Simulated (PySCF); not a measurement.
## Run report: C$_{2}$H$_{9}$BGe, property calculation (part 1 of 2)

System: C$_{2}$H$_{9}$BGe.
Method: HF/ADZP, RHF, IEF-PCM solvent toluene (PySCF 2.14.0).

The geometry comes from this level: PBE0-D4/def2-TZVP.

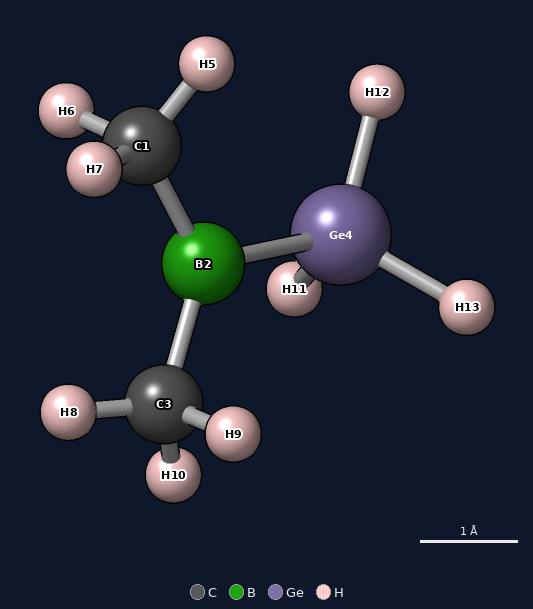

**Figure 1.** The input geometry (ball-and-stick view, seen at a tilt; atoms are numbered from 1 in the order of the input). Sticks mark near contacts. Bond lengths as drawn: B–C 1.56 Å, B–Ge 2.08 Å, C–H 1.09 to 1.10 Å and Ge–H 1.54 Å.

## Input file (input.py)
```python
import numpy
from pyscf import gto, scf, lo, solvent

mol = gto.Mole()
mol.atom = '''
C   -0.180900   1.601600  -0.483700
B    0.114100   0.171700   0.059900
C    1.273500  -0.087300   1.069500
Ge  -1.045500  -1.439200  -0.561700
H   -0.538700   1.635100  -1.515300
H   -1.023200   1.970100   0.125200
H    0.636500   2.315700  -0.348800
H    1.561600   0.795000   1.648700
H    2.143200  -0.334300   0.438300
H    1.138900  -0.940500   1.737400
H   -1.773900  -2.093200   0.632700
H   -2.120200  -1.081800  -1.608800
H   -0.164900  -2.547800  -1.178500
'''
mol.verbose = 4
mol.max_memory = 1860
mol.spin = 0
mol.basis = 'adzp'
mol.build()

calc0 = mol.RHF()
calc0 = calc0.PCM()
calc0.with_solvent.method = 'IEF-PCM'
calc0.with_solvent.eps = 2.3741
calc0.diis_space = 12
calc0.kernel()

etot = calc0.e_tot
print(f'total energy: {etot:.8f} hartree')
calc0.analyze()
quad = calc0.quad_moment()
occ = calc0.mo_coeff[:, calc0.mo_occ > 0]
iaos = lo.vec_lowdin(lo.iao.iao(mol, occ), calc0.get_ovlp())
c = iaos.T @ calc0.get_ovlp() @ occ
pop_iao, q_iao = scf.hf.mulliken_pop(lo.iao.reference_mol(mol), (c * calc0.mo_occ[calc0.mo_occ > 0]) @ c.T, numpy.eye(c.shape[0]), verbose=0)
print('IAO charges', numpy.round(q_iao, 4))
```

Launch command:
```bash
OMP_NUM_THREADS=1 python input.py
```

## Output
```
PySCF version 2.14.0

[INPUT] num. atoms = 13
[INPUT] num. electrons = 58
[INPUT] charge = 0
[INPUT] spin (= nelec alpha-beta = 2S) = 0
[INPUT] symmetry False subgroup None
[INPUT] Mole.unit = angstrom
[INPUT] Symbol           X                Y                Z      unit          X                Y                Z       unit  Magmom
[INPUT]  1 C     -0.180900000000   1.601600000000  -0.483700000000 AA   -0.341851455934   3.026585361103  -0.914060526452 Bohr   0.0
[INPUT]  2 B      0.114100000000   0.171700000000   0.059900000000 AA    0.215617750813   0.324465975588   0.113194594861 Bohr   0.0
[INPUT]  3 C      1.273500000000  -0.087300000000   1.069500000000 AA    2.406566219634  -0.164973090675   2.021062090222 Bohr   0.0
[INPUT]  4 Ge    -1.045500000000  -1.439200000000  -0.561700000000 AA   -1.975708663233  -2.719693838474  -1.061459164168 Bohr   0.0
[INPUT]  5 H     -0.538700000000   1.635100000000  -1.515300000000 AA   -1.017995463303   3.089891186276  -2.863501996553 Bohr   0.0
[INPUT]  6 H     -1.023200000000   1.970100000000   0.125200000000 AA   -1.933567770655   3.722949438006   0.236593710796 Bohr   0.0
[INPUT]  7 H      0.636500000000   2.315700000000  -0.348800000000 AA    1.202810678286   4.376038786655  -0.659136472248 Bohr   0.0
[INPUT]  8 H      1.561600000000   0.795000000000   1.648700000000 AA    2.950996316121   1.502332269029   3.115591461570 Bohr   0.0
[INPUT]  9 H      2.143200000000  -0.334300000000   0.438300000000 AA    4.050061030168  -0.631735443442   0.828266960397 Bohr   0.0
[INPUT] 10 H      1.138900000000  -0.940500000000   1.737400000000 AA    2.152209083267  -1.777287420153   3.283210168819 Bohr   0.0
[INPUT] 11 H     -1.773900000000  -2.093200000000   0.632700000000 AA   -3.352185172366  -3.955574723940   1.195629719012 Bohr   0.0
[INPUT] 12 H     -2.120200000000  -1.081800000000  -1.608800000000 AA   -4.006597329303  -2.044305721554  -3.040191389200 Bohr   0.0
[INPUT] 13 H     -0.164900000000  -2.547800000000  -1.178500000000 AA   -0.311615837941  -4.814644220167  -2.227042237800 Bohr   0.0

nuclear repulsion = 237.948439867611
number of shells = 96
number of NR pGTOs = 312
number of NR cGTOs = 212
basis = adzp
ecp = {}

******** <class 'pyscf.solvent._attach_solvent.PCMRHF'> ********
method = PCMRHF
initial guess = minao
damping factor = 0
level_shift factor = 0
DIIS = <class 'pyscf.scf.diis.CDIIS'>
diis_start_cycle = 1
diis_space = 12
diis_damp = 0
SCF conv_tol = 1e-09
SCF conv_tol_grad = None
SCF max_cycles = 50
direct_scf = True
direct_scf_tol = 1e-13
******** <class 'pyscf.solvent.pcm.PCM'> (In testing) ********

WARN: PCM is an experimental feature. It is still in testing.
Features and APIs may be changed in the future.

lebedev_order = 29 (302 grids per sphere)
eps = 2.3741
frozen = False
Set gradient conv threshold to 3.16228e-05
Initial guess from minao.
PCM E_diel = -0.000236005538137015
Solvent Energy = -0.000236005538137015
init E= -2178.41625639367
  HOMO = -0.24273347360713  LUMO = 0.0123992684456449  gap/eV = 6.94252
PCM E_diel = -0.00140724817786134
Solvent Energy = -0.00140724817786134
cycle= 1 E= -2180.91400509945  delta_E= -2.5  |g|= 0.921  |ddm|= 4.29
  HOMO = -0.384770281656997  LUMO = 0.0319717110177208  gap/eV = 11.34013
PCM E_diel = -0.00118139826768462
Solvent Energy = -0.00118139826768462
cycle= 2 E= -2180.96544438334  delta_E= -0.0514  |g|= 0.367  |ddm|= 1.11
  HOMO = -0.370845972792439  LUMO = 0.032726949312136  gap/eV = 10.98178
PCM E_diel = -0.00121394253192189
Solvent Energy = -0.00121394253192189
cycle= 3 E= -2180.97418672814  delta_E= -0.00874  |g|= 0.104  |ddm|= 0.394
  HOMO = -0.374221417829999  LUMO = 0.0329463559238488  gap/eV = 11.07960
PCM E_diel = -0.00120137472784783
Solvent Energy = -0.00120137472784783
cycle= 4 E= -2180.97555376701  delta_E= -0.00137  |g|= 0.0159  |ddm|= 0.18
  HOMO = -0.376282714215836  LUMO = 0.0330334014775224  gap/eV = 11.13806
PCM E_diel = -0.00118716080383702
Solvent Energy = -0.00118716080383702
cycle= 5 E= -2180.97569561004  delta_E= -0.000142  |g|= 0.00211  |ddm|= 0.0747
  HOMO = -0.376031863156012  LUMO = 0.0330459068262751  gap/eV = 11.13157
PCM E_diel = -0.00118734156750921
Solvent Energy = -0.00118734156750921
cycle= 6 E= -2180.97569907501  delta_E= -3.46e-06  |g|= 0.00069  |ddm|= 0.0109
  HOMO = -0.376238825209528  LUMO = 0.0330451612667274  gap/eV = 11.13718
PCM E_diel = -0.00118474024612639
Solvent Energy = -0.00118474024612639
cycle= 7 E= -2180.97569939573  delta_E= -3.21e-07  |g|= 0.00017  |ddm|= 0.00335
  HOMO = -0.376230679367923  LUMO = 0.033046709996349  gap/eV = 11.13701
PCM E_diel = -0.00118430676564381
Solvent Energy = -0.00118430676564381
cycle= 8 E= -2180.97569942018  delta_E= -2.44e-08  |g|= 3.21e-05  |ddm|= 0.00132
  HOMO = -0.376228913892899  LUMO = 0.0330468658002734  gap/eV = 11.13696
PCM E_diel = -0.00118417241338475
Solvent Energy = -0.00118417241338475
cycle= 9 E= -2180.97569942093  delta_E= -7.48e-10  |g|= 9.27e-06  |ddm|= 0.000196
  HOMO = -0.376229397446836  LUMO = 0.03304696845589  gap/eV = 11.13698
```

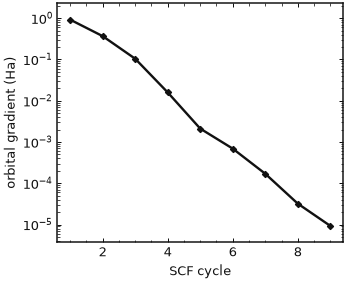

**Figure 2.** Convergence of the self-consistent field: orbital gradient against the SCF cycle. The residual falls at every step.

```
PCM E_diel = -0.00118414053148372
Solvent Energy = -0.00118414053148372
Extra cycle  E= -2180.97569942099  delta_E= -6.87e-11  |g|= 4.38e-06  |ddm|= 2.74e-05
converged SCF energy = -2180.97569942099
total energy: -2180.97569942 hartree
**** SCF Summaries ****
Total Energy =                       -2180.975699420994260
Nuclear Repulsion Energy =             237.948439867611256
One-electron Energy =                -3510.393707530846314
Two-electron Energy =                 1091.470752382772389
Two-electron Coulomb Energy =         1186.484911406425226
DFT Exchange-Correlation Energy =      -95.014159023652837
HOMO-LUMO gap [eV] =                    11.136977181441830
**** MO energy ****
MO #1   energy= -405.197408041498  occ= 2
MO #2   energy= -52.1093217643011  occ= 2
MO #3   energy= -46.200663863726   occ= 2
MO #4   energy= -46.2006015291565  occ= 2
MO #5   energy= -46.2003053903072  occ= 2
MO #6   energy= -11.2035013116075  occ= 2
MO #7   energy= -11.2032496063682  occ= 2
MO #8   energy= -7.603818891039    occ= 2
MO #9   energy= -7.1572705734751   occ= 2
MO #10  energy= -5.13243283967549  occ= 2
MO #11  energy= -5.13229398913139  occ= 2
MO #12  energy= -5.1310971437022   occ= 2
MO #13  energy= -1.60308234591476  occ= 2
MO #14  energy= -1.60307563252707  occ= 2
MO #15  energy= -1.60006467195861  occ= 2
MO #16  energy= -1.59884738800753  occ= 2
MO #17  energy= -1.59858399638598  occ= 2
MO #18  energy= -0.972000306344058 occ= 2
MO #19  energy= -0.927281717037068 occ= 2
MO #20  energy= -0.723990603419723 occ= 2
MO #21  energy= -0.603448075244658 occ= 2
MO #22  energy= -0.570807181254745 occ= 2
MO #23  energy= -0.55756335256772  occ= 2
MO #24  energy= -0.544850901661021 occ= 2
MO #25  energy= -0.52800165322701  occ= 2
MO #26  energy= -0.467452751615858 occ= 2
MO #27  energy= -0.45320951122165  occ= 2
MO #28  energy= -0.444986009718437 occ= 2
MO #29  energy= -0.376229397446836 occ= 2
MO #30  energy= 0.03304696845589   occ= 0
MO #31  energy= 0.0450318479515866 occ= 0
MO #32  energy= 0.0459139313967484 occ= 0
MO #33  energy= 0.0483994879132566 occ= 0
MO #34  energy= 0.0632184190995255 occ= 0
MO #35  energy= 0.0669899569121699 occ= 0
MO #36  energy= 0.0680862364213204 occ= 0
MO #37  energy= 0.0772095160214107 occ= 0
MO #38  energy= 0.0804130992384073 occ= 0
MO #39  energy= 0.084857487434646  occ= 0
MO #40  energy= 0.0973203559453041 occ= 0
MO #41  energy= 0.0981633846403204 occ= 0
MO #42  energy= 0.10178542346793   occ= 0
MO #43  energy= 0.112370030009424  occ= 0
MO #44  energy= 0.120023093490763  occ= 0
MO #45  energy= 0.1232416878639    occ= 0
MO #46  energy= 0.127500240813775  occ= 0
MO #47  energy= 0.152517179007163  occ= 0
MO #48  energy= 0.159307529911358  occ= 0
MO #49  energy= 0.16353872479986   occ= 0
MO #50  energy= 0.168727480696122  occ= 0
MO #51  energy= 0.172148679135332  occ= 0
MO #52  energy= 0.180248819056008  occ= 0
MO #53  energy= 0.193567365458878  occ= 0
MO #54  energy= 0.200170889019546  occ= 0
MO #55  energy= 0.209435207324966  occ= 0
MO #56  energy= 0.231257613305838  occ= 0
MO #57  energy= 0.238069985330872  occ= 0
MO #58  energy= 0.251471071016674  occ= 0
MO #59  energy= 0.261277340834114  occ= 0
MO #60  energy= 0.281503158130923  occ= 0
MO #61  energy= 0.287678332496229  occ= 0
MO #62  energy= 0.305603712157344  occ= 0
MO #63  energy= 0.330579034972278  occ= 0
MO #64  energy= 0.340565973706308  occ= 0
MO #65  energy= 0.35717359039935   occ= 0
MO #66  energy= 0.376545112164396  occ= 0
MO #67  energy= 0.380797794264147  occ= 0
MO #68  energy= 0.392435884430324  occ= 0
MO #69  energy= 0.399795111042947  occ= 0
MO #70  energy= 0.405124758885825  occ= 0
MO #71  energy= 0.407463245530929  occ= 0
MO #72  energy= 0.415535668024512  occ= 0
MO #73  energy= 0.428233162420615  occ= 0
MO #74  energy= 0.44408737211696   occ= 0
MO #75  energy= 0.456417020417271  occ= 0
MO #76  energy= 0.461805741321815  occ= 0
MO #77  energy= 0.470459974545774  occ= 0
MO #78  energy= 0.475508610345715  occ= 0
MO #79  energy= 0.47947228726734   occ= 0
MO #80  energy= 0.489293729253286  occ= 0
MO #81  energy= 0.503364835694348  occ= 0
MO #82  energy= 0.518376636044255  occ= 0
MO #83  energy= 0.553685352744442  occ= 0
MO #84  energy= 0.566117425523658  occ= 0
MO #85  energy= 0.578650670055866  occ= 0
MO #86  energy= 0.586400629784228  occ= 0
MO #87  energy= 0.592698310310111  occ= 0
MO #88  energy= 0.600900993015123  occ= 0
MO #89  energy= 0.608527512172549  occ= 0
MO #90  energy= 0.611759568258847  occ= 0
MO #91  energy= 0.625724318280841  occ= 0
MO #92  energy= 0.635578745253503  occ= 0
MO #93  energy= 0.643575714885033  occ= 0
MO #94  energy= 0.654630521818249  occ= 0
MO #95  energy= 0.665449196242635  occ= 0
MO #96  energy= 0.674238514420186  occ= 0
MO #97  energy= 0.684965167004369  occ= 0
MO #98  energy= 0.696800030928048  occ= 0
MO #99  energy= 0.71252771625159   occ= 0
MO #100 energy= 0.723359565267365  occ= 0
MO #101 energy= 0.739969278855757  occ= 0
MO #102 energy= 0.751214907113153  occ= 0
MO #103 energy= 0.757240756915097  occ= 0
MO #104 energy= 0.788455432544844  occ= 0
MO #105 energy= 0.805226860560157  occ= 0
MO #106 energy= 0.80702255423624   occ= 0
MO #107 energy= 0.828050845841239  occ= 0
MO #108 energy= 0.834560810742157  occ= 0
MO #109 energy= 0.845798864831693  occ= 0
MO #110 energy= 0.860661798157912  occ= 0
MO #111 energy= 0.877279950256759  occ= 0
MO #112 energy= 0.886628478648734  occ= 0
MO #113 energy= 0.896794066431698  occ= 0
MO #114 energy= 0.909817276687211  occ= 0
MO #115 energy= 0.928861888573129  occ= 0
MO #116 energy= 0.96030733111631   occ= 0
MO #117 energy= 0.974639467112715  occ= 0
MO #118 energy= 0.990815653843377  occ= 0
MO #119 energy= 1.00173578524777   occ= 0
MO #120 energy= 1.03164010061181   occ= 0
MO #121 energy= 1.03690267359262   occ= 0
MO #122 energy= 1.06069080163593   occ= 0
MO #123 energy= 1.06925354294178   occ= 0
MO #124 energy= 1.09748600286351   occ= 0
MO #125 energy= 1.10970841097031   occ= 0
MO #126 energy= 1.13109056069375   occ= 0
MO #127 energy= 1.15512470178366   occ= 0
MO #128 energy= 1.21007398532169   occ= 0
MO #129 energy= 1.24400447465268   occ= 0
MO #130 energy= 1.28114088517805   occ= 0
MO #131 energy= 1.32860024432114   occ= 0
MO #132 energy= 1.38090582943854   occ= 0
MO #133 energy= 1.42468171223861   occ= 0
MO #134 energy= 1.44210141448209   occ= 0
MO #135 energy= 1.49957282917019   occ= 0
MO #136 energy= 1.52055358861767   occ= 0
MO #137 energy= 1.53745441763763   occ= 0
MO #138 energy= 1.61445327326104   occ= 0
MO #139 energy= 1.64535640209011   occ= 0
MO #140 energy= 1.69620114266415   occ= 0
MO #141 energy= 1.73184188071409   occ= 0
MO #142 energy= 1.77341711388266   occ= 0
MO #143 energy= 1.82817012418016   occ= 0
MO #144 energy= 1.88756399082095   occ= 0
MO #145 energy= 1.97594469179718   occ= 0
MO #146 energy= 1.97958352166301   occ= 0
MO #147 energy= 2.00941414335708   occ= 0
MO #148 energy= 2.01316703496818   occ= 0
MO #149 energy= 2.02719300186312   occ= 0
MO #150 energy= 2.05709702543622   occ= 0
MO #151 energy= 2.07136729717267   occ= 0
MO #152 energy= 2.07509809461452   occ= 0
```

The PySCF run behind this (13 atoms in its input) needed 9.5 min of wall time on one thread of Intel Xeon at 2.5 GHz (Skylake/Cascade Lake). The host was shared with other jobs.
